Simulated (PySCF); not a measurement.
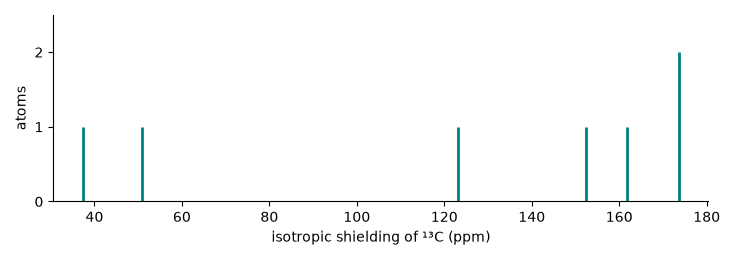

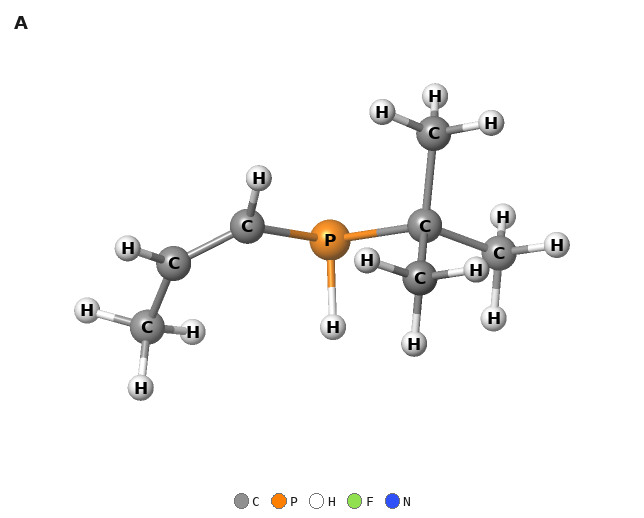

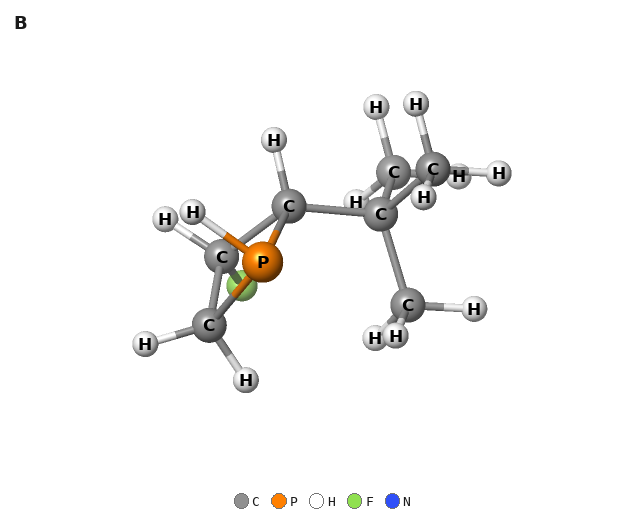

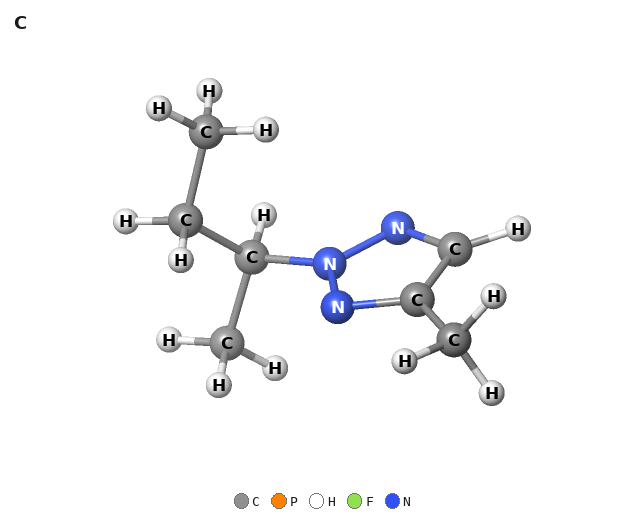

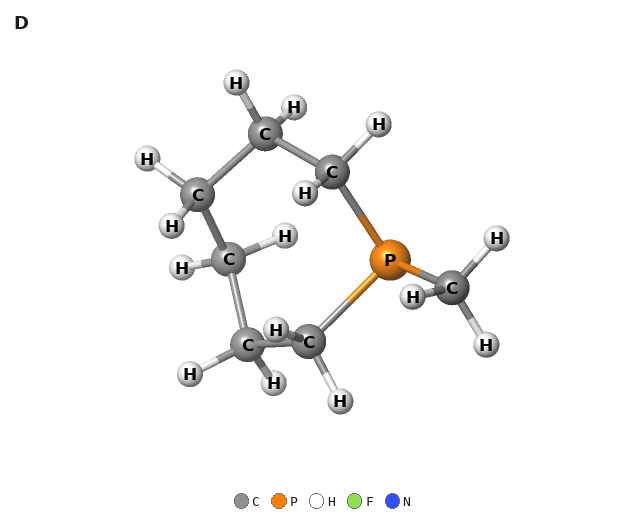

The sticks are computed shieldings of one of the molecules, for one fixed geometry (GFN2-xTB) with near-equal lines merged to their mean. Low shielding means a high chemical shift. Method: GIAO PBE0/pcSseg-1 NMR shielding, non-relativistic, gas phase (PySCF 2.14.0).

### Match the spectrum to a structure.

C, `CC[C@H](C)n1ncc(C)n1`. Its 7 C atoms give lines at 37.4, 51.0, 123.1, 152.3, 161.8, 173.6 (2 atoms) ppm.

The geometry is semi-empirical. Around P such bond lengths and angles can be off by a tenth of an ångström or more and by several degrees, and values that hang on the shape move with them.

Cost: 4 timed runs behind this (PBE0/pcSseg-1 NMR shielding; inputs of 23 atoms) took 1.9 to 2.6 min of wall time each, on one thread (processor not recorded).
